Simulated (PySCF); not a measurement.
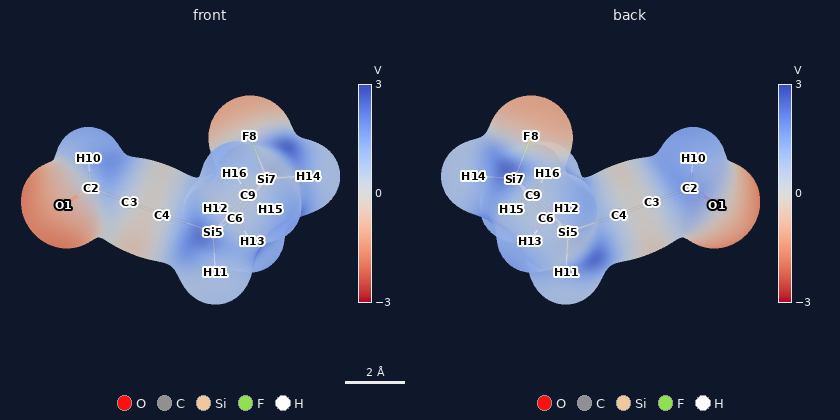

Figure 1: C5H7FOSi2. The molecular electrostatic potential painted on the density surface at 0.004 e/bohr³, seen from the front and from behind; red is negative and blue positive.

Geometry: GFN2-xTB.

All numbers below come from CAM-B3LYP/def2-SVPD, SCF density, gas phase in PySCF 2.14.0.

```xyz
16

O     4.8336    0.8697    0.2210
C     3.8954    0.2291    0.6167
C     2.5432    0.3727    0.1837
C     1.3949    0.4953   -0.1788
Si   -0.3845    0.6745   -0.6665
C    -1.2487   -1.0325   -0.8701
Si   -2.2156   -0.7967    0.7623
F    -1.6083   -1.7453    1.9227
C    -1.4817    0.9636    0.8878
H     4.0082   -0.5604    1.3889
H    -0.4936    1.6241   -1.7740
H    -0.5843   -1.8920   -0.8905
H    -1.8730   -1.1001   -1.7565
H    -3.6466   -1.0254    0.8347
H    -2.2076    1.7624    0.7684
H    -0.9389    1.1699    1.8062
```

Describe the electrostatic potential map.

The most negative region (about −1.7 V, or −39 kcal/mol for a unit charge) lies over O1, the most positive (about +2.8 V, or +65 kcal/mol for a unit charge) over Si5 and Si7. O1 is a likely acceptor of a hydrogen bond.

Timing: the TDDFT CAM-B3LYP/def2-SVPD run behind this (16 atoms in its input) took 1.7 min (wall time) on one thread of Arm Neoverse V1, with a peak memory of 1.2 GiB. The host was shared with other jobs, which can slow a run.
